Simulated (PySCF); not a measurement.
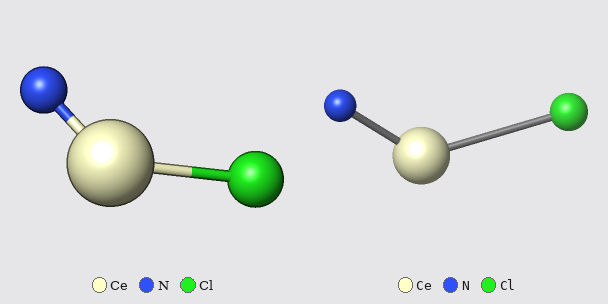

Both panels show the same species.

Charge 0, singlet. The computed structure is the end point of a B3LYP/def2-SVP with core potentials optimisation.

Give the formula.

Answer. CeNCl, 3 atoms: 1 cerium, 1 nitrogen and 1 chlorine.

Count the bonded pairs by element.

Answer. 1 Ce–N, 1 Ce–Cl. Sticks follow a distance rule.

Give the symmetry (Schoenflies symbol).

Answer. Cs.

The search tried a few shapes and spins; others may lie lower.

Cost: the calculation behind this (3 atoms in its input) took 45 s of wall time on 4 threads (processor not recorded).
